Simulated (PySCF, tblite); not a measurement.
# C6H17BNP: geometry, infrared bands and NMR shifts

Wanted: the infrared bands and NMR shifts of C6H17BNP (`CCN(BP)C(C)(C)C`), by calculation.

The runs use tblite 0.8.0 and PySCF 2.14.0, with density-fitted response routines of our own; the level of theory stands in each step. All values are computed, except where a source is named. Atoms are numbered from 0 throughout.

### 1 The starting structure

26 atoms, charge 0, multiplicity 1; geometry from: force field or distance geometry start.

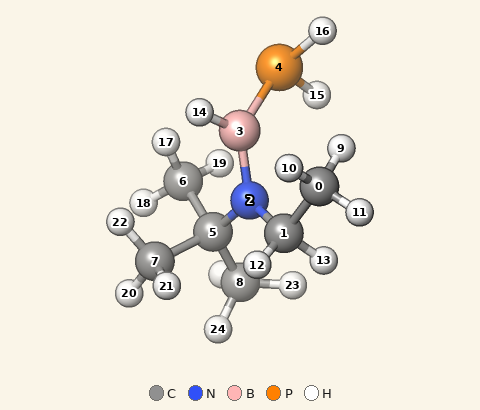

As it starts; carbon grey, nitrogen blue, boron pink, phosphorus orange, hydrogen white, atoms numbered; sticks join atoms by distance.

### 2 Geometry optimisation with GFN2-xTB

What the job is given:

```
{"job": {"kind": "relax", "xc": "GFN2-xTB", "basis": "xTB"}, "charge": 0, "multiplicity": 1}
C      2.743900    -0.524600    -0.126400
C      1.310900    -1.052000    -0.334600
N      0.366600    -0.085200     0.019500
B      0.825400     1.089800     0.803200
P      0.900900     2.862500     0.096800
C     -1.015600    -0.311600    -0.076800
C     -1.742000     0.963200     0.370000
C     -1.395800    -1.329700     1.006400
C     -1.627200    -0.779600    -1.323200
H      2.793000     0.524800    -0.502500
H      3.087400    -0.637000     0.905200
H      3.410600    -1.103300    -0.780200
H      1.286400    -2.014000     0.192400
H      1.263800    -1.223200    -1.443000
H      1.012400     0.973900     1.974500
H      0.390200     2.945700    -1.249800
H      2.315800     3.252800     0.070900
H     -1.210200     1.337000     1.272800
H     -2.800500     0.726500     0.591200
H     -1.709400     1.717100    -0.443200
H     -2.465500    -1.650700     0.839200
H     -0.716800    -2.174500     1.061200
H     -1.384400    -0.807100     2.001100
H     -1.063800    -0.658500    -2.261000
H     -2.001900    -1.829900    -1.177700
H     -2.595100    -0.189900    -1.472800
```

Run with:

```sh
$ OMP_NUM_THREADS=1 python probes_run.py task.json out
```

This one command runs all jobs of the session in turn.

Output:

```text
step      E/eV     max force
  0    -765.57645    3.482
  1    -766.02738    1.304
  2    -766.19197    1.089
  3    -766.36364    1.028
  4    -766.53516    1.058
  5    -766.65045    0.549
  6    -766.69223    0.532
  7    -766.72638    0.517
  8    -766.76339    0.520
  9    -766.81191    0.536
 10    -766.86135    0.439
 11    -766.90898    0.445
 12    -766.95663    0.510
 13    -767.00506    0.517
 14    -767.04492    0.401
 15    -767.07107    0.343
 16    -767.09433    0.359
 17    -767.12058    0.435
 18    -767.14976    0.453
 19    -767.17928    0.353
 20    -767.20774    0.367
 21    -767.23497    0.470
 22    -767.26285    0.432
 23    -767.29145    0.287
 24    -767.31120    0.278
 25    -767.33046    0.325
 26    -767.35938    0.453
 27    -767.39037    0.454
 28    -767.42193    0.328
 29    -767.44964    0.330
 30    -767.47557    0.470
 31    -767.50173    0.545
 32    -767.52013    0.351
 33    -767.53459    0.263
 34    -767.54861    0.245
 35    -767.56921    0.295
 36    -767.57941    0.246
 37    -767.59080    0.226
 38    -767.59859    0.186
 39    -767.60866    0.262
 40    -767.61930    0.230
 41    -767.63023    0.229
 42    -767.64095    0.247
 43    -767.65135    0.234
 44    -767.66002    0.225
 45    -767.66765    0.176
 46    -767.67511    0.201
 47    -767.68275    0.197
 48    -767.69072    0.200
 49    -767.69842    0.201
 50    -767.70503    0.230
 51    -767.71340    0.201
 52    -767.72080    0.169
 53    -767.72702    0.172
 54    -767.73203    0.198
 55    -767.73650    0.233
 56    -767.74034    0.199
 57    -767.74332    0.108
 58    -767.74537    0.102
 59    -767.74678    0.109
 60    -767.74899    0.141
 61    -767.75143    0.142
 62    -767.75405    0.122
 63    -767.75650    0.121
 64    -767.75888    0.121
 65    -767.76091    0.098
 66    -767.76258    0.072
 67    -767.76378    0.063
 68    -767.76470    0.071
 69    -767.76547    0.071
 70    -767.76630    0.063
 71    -767.76717    0.066
 72    -767.76817    0.063
 73    -767.76927    0.080
 74    -767.77050    0.101
 75    -767.77186    0.111
 76    -767.77348    0.106
 77    -767.77561    0.122
 78    -767.77844    0.145
 79    -767.78096    0.139
 80    -767.78323    0.095
 81    -767.78466    0.077
 82    -767.78583    0.074
 83    -767.78686    0.081
 84    -767.78901    0.102
 85    -767.79131    0.125
 86    -767.79389    0.100
 87    -767.79624    0.137
 88    -767.79764    0.210
 89    -767.80075    0.088
 90    -767.80402    0.091
 91    -767.80780    0.097
 92    -767.80966    0.091
 93    -767.81279    0.115
 94    -767.81498    0.122
 95    -767.81691    0.116
 96    -767.81756    0.215
 97    -767.82022    0.089
 98    -767.82164    0.070
 99    -767.82374    0.078
100    -767.82509    0.084
101    -767.82663    0.076
102    -767.82897    0.091
103    -767.83077    0.100
104    -767.83274    0.110
105    -767.83430    0.105
106    -767.83593    0.072
107    -767.83763    0.089
108    -767.83966    0.087
109    -767.84194    0.109
110    -767.84421    0.125
111    -767.84627    0.114
112    -767.84838    0.105
113    -767.85028    0.125
114    -767.85220    0.094
115    -767.85434    0.071
116    -767.85563    0.078
117    -767.85744    0.076
118    -767.85885    0.076
119    -767.86026    0.063
120    -767.86143    0.075
121    -767.86242    0.065
122    -767.86322    0.056
123    -767.86387    0.044
124    -767.86432    0.048
125    -767.86477    0.046
126    -767.86524    0.035
127    -767.86562    0.036
128    -767.86610    0.045
129    -767.86667    0.052
130    -767.86743    0.065
131    -767.86839    0.066
132    -767.86948    0.068
133    -767.87046    0.062
134    -767.87125    0.054
135    -767.87195    0.048
136    -767.87258    0.047
137    -767.87307    0.046
138    -767.87337    0.046
139    -767.87361    0.042
140    -767.87390    0.042
141    -767.87429    0.066
142    -767.87466    0.065
143    -767.87499    0.038
144    -767.87522    0.035
145    -767.87540    0.027
146    -767.87556    0.029
147    -767.87570    0.025
148    -767.87583    0.022
149    -767.87594    0.020
150    -767.87604    0.024
151    -767.87616    0.028
152    -767.87633    0.027
153    -767.87654    0.031
154    -767.87677    0.032
155    -767.87697    0.036
156    -767.87714    0.036
157    -767.87733    0.032
158    -767.87751    0.023
159    -767.87767    0.019
160    -767.87778    0.021
161    -767.87787    0.018
162    -767.87796    0.018
163    -767.87805    0.018
164    -767.87812    0.017
165    -767.87819    0.018
166    -767.87826    0.018
167    -767.87833    0.017
168    -767.87840    0.020
169    -767.87849    0.019
170    -767.87859    0.019
171    -767.87870    0.018
172    -767.87878    0.017
173    -767.87885    0.017
174    -767.87894    0.025
175    -767.87905    0.030
176    -767.87917    0.025
177    -767.87928    0.027
178    -767.87940    0.028
179    -767.87954    0.028
180    -767.87971    0.035
181    -767.87987    0.027
182    -767.87999    0.026
183    -767.88010    0.024
184    -767.88022    0.030
185    -767.88035    0.030
186    -767.88049    0.029
187    -767.88064    0.035
188    -767.88080    0.032
189    -767.88100    0.047
190    -767.88126    0.039
191    -767.88163    0.030
192    -767.88188    0.032
193    -767.88231    0.053
194    -767.88268    0.061
195    -767.88313    0.052
196    -767.88364    0.057
197    -767.88422    0.050
198    -767.88482    0.063
199    -767.88523    0.071
200    -767.88577    0.078
201    -767.88639    0.071
202    -767.88827    0.104
203    -767.88905    0.068
204    -767.89045    0.066
205    -767.89176    0.125
206    -767.89332    0.105
207    -767.89471    0.073
208    -767.89658    0.116
209    -767.89774    0.066
210    -767.89846    0.044
211    -767.89939    0.050
212    -767.89985    0.046
213    -767.90067    0.045
214    -767.90120    0.045
215    -767.90168    0.043
216    -767.90202    0.037
217    -767.90232    0.035
218    -767.90258    0.031
219    -767.90280    0.029
220    -767.90297    0.026
221    -767.90310    0.020
222    -767.90321    0.018
223    -767.90331    0.023
224    -767.90342    0.029
225    -767.90352    0.030
226    -767.90361    0.024
227    -767.90370    0.019
228    -767.90380    0.028
229    -767.90394    0.033
230    -767.90412    0.034
231    -767.90430    0.029
232    -767.90449    0.038
233    -767.90468    0.041
234    -767.90488    0.040
235    -767.90509    0.035
236    -767.90533    0.033
237    -767.90562    0.040
238    -767.90592    0.037
239    -767.90617    0.038
240    -767.90640    0.031
241    -767.90667    0.037
242    -767.90704    0.053
243    -767.90749    0.043
244    -767.90784    0.046
245    -767.90809    0.033
246    -767.90832    0.031
247    -767.90858    0.033
248    -767.90881    0.035
249    -767.90905    0.033
250    -767.90930    0.034
251    -767.90964    0.036
252    -767.90992    0.035
253    -767.91029    0.032
254    -767.91056    0.030
255    -767.91076    0.026
256    -767.91088    0.018
257    -767.91097    0.017
258    -767.91103    0.017
259    -767.91112    0.022
260    -767.91122    0.024
261    -767.91131    0.018
262    -767.91138    0.013
263    -767.91143    0.013
264    -767.91148    0.012
265    -767.91152    0.010
266    -767.91155    0.008
```

Relaxation path: (not every step is listed)

```tsv
step	energy from step 0 (eV)	largest force (eV/Å)
0	0.0000	3.4824
1	-0.4509	1.3036
2	-0.6155	1.0887
3	-0.7872	1.0276
4	-0.9587	1.0581
5	-1.0740	0.5490
6	-1.1158	0.5325
7	-1.1499	0.5172
8	-1.1869	0.5199
33	-1.9581	0.2632
58	-2.1689	0.1023
83	-2.2104	0.0810
108	-2.2632	0.0870
133	-2.2940	0.0623
158	-2.3011	0.0234
183	-2.3036	0.0245
208	-2.3201	0.1157
233	-2.3282	0.0407
258	-2.3346	0.0175
261	-2.3349	0.0183
262	-2.3349	0.0132
263	-2.3350	0.0133
264	-2.3350	0.0116
265	-2.3351	0.0104
266	-2.3351	0.0083
```

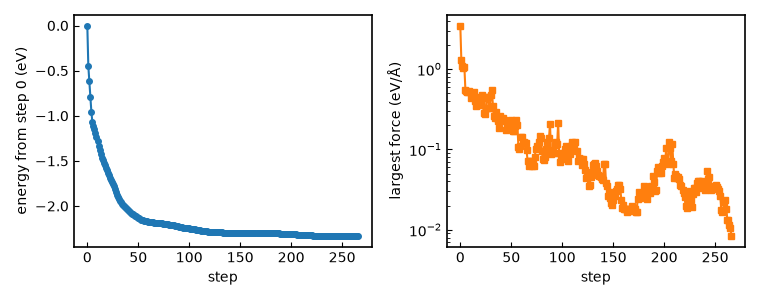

Energy and largest force along the relaxation.

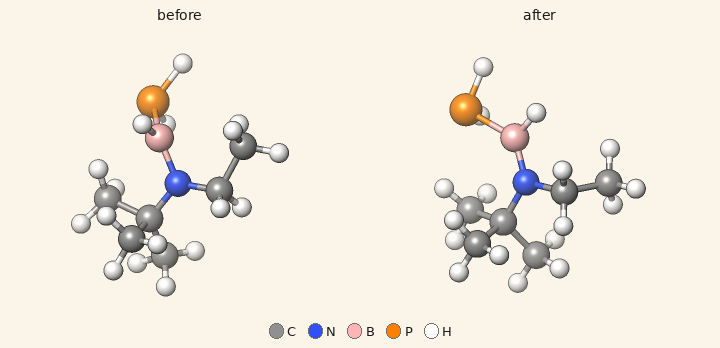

The geometry before (left) and after (right).

Close pairs (by a distance rule), those that changed most:

```tsv
bond	before (Å)	after (Å)	change (Å)
N2–B3	1.485	1.387	-0.098
P4–H16	1.468	1.386	-0.082
C5–C8	1.465	1.538	+0.072
N2–C5	1.404	1.474	+0.070
C1–N2	1.397	1.466	+0.069
P4–H15	1.443	1.382	-0.061
C8–H25	1.143	1.087	-0.056
C7–H20	1.129	1.087	-0.042
```

The final coordinates are the input of the step that follows.

### 3 Vibrational analysis with GFN2-xTB

What the job is given:

```
{"job": {"kind": "ir", "xc": "GFN2-xTB", "basis": "xTB"}, "charge": 0, "multiplicity": 1}
C      2.301148    -0.965416    -0.986320
C      1.383460    -1.078559     0.230137
N      0.472483     0.063466     0.357128
B      1.027430     1.214777     0.895248
P      0.221053     2.900783     1.345763
C     -0.924200    -0.221903    -0.015909
C     -1.747325     1.059023    -0.145691
C     -1.560498    -1.088287     1.083402
C     -1.013289    -0.936798    -1.374298
H      1.732704    -0.964703    -1.911900
H      2.872179    -0.042103    -0.933125
H      2.993553    -1.804045    -1.004646
H      2.004118    -1.127687     1.128283
H      0.818531    -2.008817     0.177207
H      2.153539     1.132748     1.230824
H      0.028238     3.392639     0.068832
H      1.414022     3.590771     1.490745
H     -1.799772     1.595060     0.799577
H     -2.761538     0.807158    -0.447132
H     -1.318731     1.715523    -0.898998
H     -2.606866    -1.274771     0.855693
H     -1.059590    -2.047829     1.183586
H     -1.497579    -0.568615     2.036715
H     -0.552415    -0.326633    -2.147649
H     -0.541794    -1.914764    -1.370779
H     -2.059910    -1.078405    -1.633418
```

Output:

```text
mode    cm-1     km/mol
  1      33.8      0.50
  2     113.8      0.25
  3     129.2      1.82
  4     154.5      3.81
  5     179.0      0.77
  6     190.1      0.33
  7     220.2      2.70
  8     231.0      2.19
  9     242.5      0.16
 10     277.2      1.25
 11     324.3      0.60
 12     329.1      0.35
 13     352.2      0.77
 14     396.3      0.48
 15     412.0      0.23
 16     441.4      0.40
 17     498.3      2.11
 18     553.6      2.62
 19     587.1     18.99
 20     645.9      2.96
 21     771.1     10.19
 22     789.7     43.33
 23     807.1     12.04
 24     828.7      7.60
 25     884.0      0.38
 26     944.8      0.65
 27     953.2      0.89
 28     956.8      0.05
 29     978.2      2.00
 30    1030.1      3.25
 31    1031.0      0.26
 32    1085.2      6.32
 33    1095.3      9.64
 34    1108.9     18.65
 35    1162.1     82.76
 36    1174.1     13.90
 37    1220.8     47.83
 38    1226.0     22.67
 39    1243.9     25.21
 40    1272.4     66.01
 41    1333.4     15.85
 42    1396.6      3.54
 43    1402.2      3.37
 44    1404.2     27.76
 45    1419.5    159.15
 46    1425.6     53.03
 47    1476.9      2.09
 48    1480.8      5.39
 49    1486.4      1.35
 50    1488.1      1.15
 51    1496.4      0.84
 52    1498.7      1.39
 53    1501.1      0.95
 54    1512.1      7.63
 55    1519.6      3.16
 56    2296.9    135.47
 57    2380.3    181.51
 58    2557.2    148.74
 59    2957.1     33.03
 60    2993.8     25.49
 61    3019.2     29.07
 62    3028.9      5.46
 63    3032.9     24.51
 64    3033.9      7.06
 65    3034.2     33.92
 66    3037.2     31.60
 67    3039.2     28.62
 68    3042.1     85.74
 69    3045.8     20.51
 70    3046.7     32.79
 71    3054.2     28.51
 72    3056.7     46.82
```

Which atoms move in the most intense modes:

```tsv
cm⁻¹	km/mol	atoms
1162	82.8	H15 33 %, H16 32 %
1272	66.0	H13 23 %, H12 18 %, C5 17 %
1420	159.2	N2 33 %, B3 23 %
1426	53.0	N2 14 %, B3 10 %
2297	135.5	H16 54 %, H15 43 %
2380	181.5	H15 54 %, H16 43 %
2557	148.7	H14 92 %
3042	85.7	H25 28 %, H18 16 %, H20 11 %
```

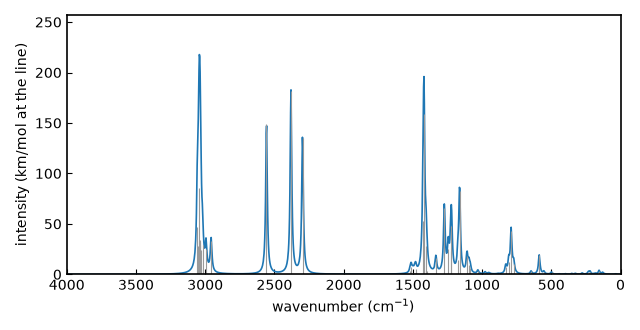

The infrared spectrum from these modes, unscaled. Lines are broadened to a width of 14 cm⁻¹ (Lorentzian).

### 4 Shielding tensors: PBE0/pcSseg-1

The job, as its differences from that of step 3:

```diff
@@ -1,2 +1,2 @@
-{"job": {"kind": "ir", "xc": "GFN2-xTB", "basis": "xTB"}, "charge": 0, "multiplicity": 1}
+{"job": {"kind": "nmr", "xc": "PBE0", "basis": "pcSseg-1"}, "charge": 0, "multiplicity": 1}
 C      2.301148    -0.965416    -0.986320
```

Method: GIAO PBE0/pcSseg-1 NMR shielding, non-relativistic, gas phase.

Output:

```text
coarse grid: 20832 points
cycle   1  E = -659.1501872721  dE =  7.666e-01  |g| = 4.882e-01  |ddm| = 4.270e+00
cycle   2  E = -659.1492266152  dE =  9.607e-04  |g| = 5.038e-01  |ddm| = 9.090e-01
cycle   3  E = -659.2145807129  dE = -6.535e-02  |g| = 4.978e-02  |ddm| = 4.855e-01
cycle   4  E = -659.2148487353  dE = -2.680e-04  |g| = 4.058e-02  |ddm| = 8.896e-02
cycle   5  E = -659.2152100027  dE = -3.613e-04  |g| = 6.098e-03  |ddm| = 3.649e-02
cycle   6  E = -659.2152182704  dE = -8.268e-06  |g| = 1.879e-03  |ddm| = 8.819e-03
final grid: 192704 points
cycle   7  E = -659.2714125316  dE = -1.081e-04  |g| = 1.140e-02  |ddm| = 6.927e-02
cycle   8  E = -659.2713990021  dE =  1.353e-05  |g| = 1.338e-02  |ddm| = 2.384e-02
cycle   9  E = -659.2714461321  dE = -4.713e-05  |g| = 1.727e-03  |ddm| = 1.422e-02
cycle  10  E = -659.2714467537  dE = -6.216e-07  |g| = 5.568e-04  |ddm| = 1.981e-03
cycle  11  E = -659.2714468159  dE = -6.221e-08  |g| = 1.132e-04  |ddm| = 4.476e-04
cycle  12  E = -659.2714468182  dE = -2.349e-09  |g| = 4.404e-05  |ddm| = 1.243e-04
cycle  13  E = -659.2714468187  dE = -4.386e-10  |g| = 4.810e-06  |ddm| = 4.413e-05
converged SCF energy = -659.2714468187

GIAO shielding tensors (ppm)
atom      isotropic    diamagn.    paramagn.     s11        s22        s33       span
  0 C      162.841     248.072     -85.231    143.010    157.452    188.060     45.050
  1 C      135.355     246.140    -110.784    114.410    122.074    169.582     55.172
  2 N       81.276     326.601    -245.324    -54.942    103.355    195.417    250.358
  3 B       56.798     200.246    -143.448      7.439     48.706    114.251    106.812
  4 P      563.356     968.486    -405.130    490.265    589.512    610.290    120.025
  5 C      126.305     239.602    -113.297    110.769    112.296    155.850     45.081
  6 C      151.906     250.879     -98.973    135.783    143.961    175.974     40.191
  7 C      155.349     248.079     -92.730    131.508    148.039    186.500     54.992
  8 C      154.473     250.037     -95.565    138.009    142.507    182.902     44.893
  9 H       30.426      31.558      -1.132     25.756     31.524     33.999      8.243
 10 H       30.498      31.032      -0.534     26.487     29.556     35.451      8.964
 11 H       30.700      28.631       2.069     26.364     27.117     38.620     12.256
 12 H       28.337      31.913      -3.576     23.762     27.606     33.643      9.881
 13 H       28.516      33.518      -5.002     24.119     29.621     31.807      7.688
 14 H       25.726      34.003      -8.277     23.194     23.499     30.484      7.290
 15 H       29.796      31.552      -1.756     24.159     29.684     35.546     11.387
 16 H       29.993      31.034      -1.041     24.528     26.569     38.882     14.354
 17 H       29.353      32.768      -3.414     23.679     28.781     35.599     11.920
 18 H       30.707      32.302      -1.595     26.640     29.125     36.356      9.717
 19 H       30.322      33.715      -3.393     26.612     29.705     34.649      8.037
 20 H       30.834      31.392      -0.558     27.058     28.116     37.327     10.269
 21 H       30.035      31.747      -1.713     25.701     29.461     34.943      9.242
 22 H       30.542      31.419      -0.876     26.717     28.930     35.980      9.263
 23 H       30.397      32.798      -2.401     27.317     28.605     35.268      7.951
 24 H       30.173      32.864      -2.691     26.298     29.539     34.682      8.384
 25 H       30.795      32.182      -1.386     26.855     28.735     36.796      9.940
```

It took 3 min on 1 thread of Intel Xeon at 2.50GHz, shared host; peak memory 1.1 GiB.

Shifts follow as δ = σ(reference) − σ, with reference shieldings (ppm) from runs at the same level and on the same kind of geometry: ¹H TMS 31.72, ¹³C TMS 186.9, ¹⁵N NH3 267.7, ³¹P H3PO4 318.4, ¹¹B BF3·OEt2 100.1. The references are single molecules in the gas phase, so shifts against H2O, NH3, PH3, H3PO4 or CFCl3 are not on the usual liquid scales and can be off by tens of ppm. Atoms listed in one row are averaged.

```tsv
atoms	environment	σ (ppm)	δ (ppm)	δ scaled to CDCl3
C5	fully substituted sp3 carbon bonded to N	126.3	60.6	57.3
C1	sp3 CH2 bonded to N	135.4	51.6	48.4
C6, C7, C8	methyl carbon	153.9	33.0	30.3
C0	methyl carbon	162.8	24.1	21.6
H14	hydrogen on a boron bonded to N, P	25.73	5.99	–
H12, H13	hydrogen on an sp3 CH2 bonded to N	28.43	3.29	3.21
H15, H16	hydrogen on a phosphorus bonded to B	29.89	1.82	–
H17, H18, H19, H20, H21 and 4 more	hydrogen on a methyl carbon	30.35	1.37	1.39
H9, H10, H11	hydrogen on a methyl carbon	30.54	1.18	1.21
N2	nitrogen bonded to 2 C, B	81.3	186.5	–
B3	boron bonded to N, P, H	56.8	43.3	–
P4	phosphorus bonded to B, 2 H	563.4	-245.0	–
```

The scaled column applies a straight-line fit of computed shieldings to shifts measured in CDCl3 (root-mean-square error 0.16 ppm for H, 1.9 ppm for C).

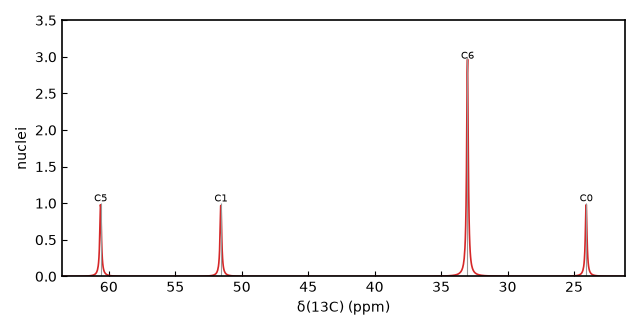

¹³C lines at the computed shifts, without couplings. Lines are broadened to a width of 0.15 ppm (Lorentzian).

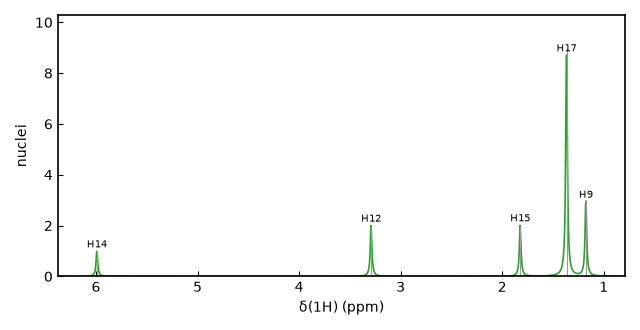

¹H lines at the computed shifts, without couplings. Lines are broadened to a width of 0.02 ppm (Lorentzian).

Charges from the same density, by scheme (e):

```tsv
atoms	Mulliken	IAO	Hirshfeld	ESP fit
C0	-0.26	-0.42	-0.12	-0.32
C1	-0.07	-0.14	-0.01	0.06
N2	-0.54	-0.20	-0.09	-0.52
B3	0.12	-0.12	0.06	0.34
P4	-0.18	0.04	-0.01	-0.41
C5	-0.37	0.15	0.08	0.80
C6, C7, C8	-0.17	-0.42	-0.12	-0.54
```

Hirshfeld charges:

C0 -0.12; C1 -0.01; N2 -0.09; B3 0.06; P4 -0.01; C5 0.08; C6 -0.12; C7 -0.12; C8 -0.12; H9 0.04; H10 0.04; H11 0.04; H12 0.04; H13 0.04; H14 -0.07; H15 -0.01; H16 -0.02; H17 0.03; H18 0.05; H19 0.04; H20 0.04; H21 0.04; H22 0.04; H23 0.04; H24 0.04; H25 0.04

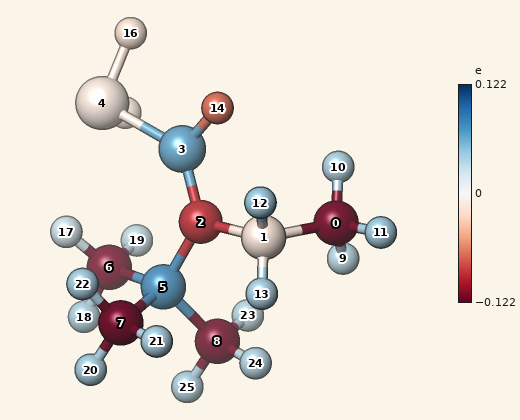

Hirshfeld charges, as colours on the atoms.

Mayer bond orders: C0–C1 1.06, C1–N2 0.92, N2–B3 1.35, B3–P4 1.06, N2–C5 0.87, C5–C6 1.05, C5–C7 1.01, C5–C8 1.02.

### 5 What came out

```
                                                               quantity                             value
                              strongest single infrared mode (GFN2-xTB)             2380 cm⁻¹, 182 km/mol
                                           zero-point energy (GFN2-xTB)                    140.6 kcal/mol
¹³C shifts against TMS (PBE0/pcSseg-1, means over atoms taken as alike)        60.6, 51.6, 33.0, 24.1 ppm
 ¹H shifts against TMS (PBE0/pcSseg-1, means over atoms taken as alike)  5.99, 3.29, 1.82, 1.37, 1.18 ppm
                                 ¹⁵N shifts against NH3 (PBE0/pcSseg-1)                         186.5 ppm
                            ¹¹B shifts against BF3·OEt2 (PBE0/pcSseg-1)                          43.3 ppm
                               ³¹P shifts against H3PO4 (PBE0/pcSseg-1)                        -245.0 ppm
```

In words: The optimisation took 266 steps and gained 2.335 eV; among the close pairs (by a distance rule), N2–B3 changed most, from 1.485 to 1.387 Å. All 72 modes are real, so the xTB geometry is a minimum. The strongest single mode, at 2380 cm⁻¹, moves mainly H15 and H16. GFN2-xTB is a fitted tight-binding method: band positions and strengths are rough. Its intensities can rank the bands wrongly. C5 (fully substituted sp3 carbon bonded to N) lies farthest downfield among carbon, at 60.6 ppm; deshielded by the electronegative neighbour. At PBE0/pcSseg-1: The widest tensor belongs to N2: span 250 ppm, with a paramagnetic part of -245 ppm.
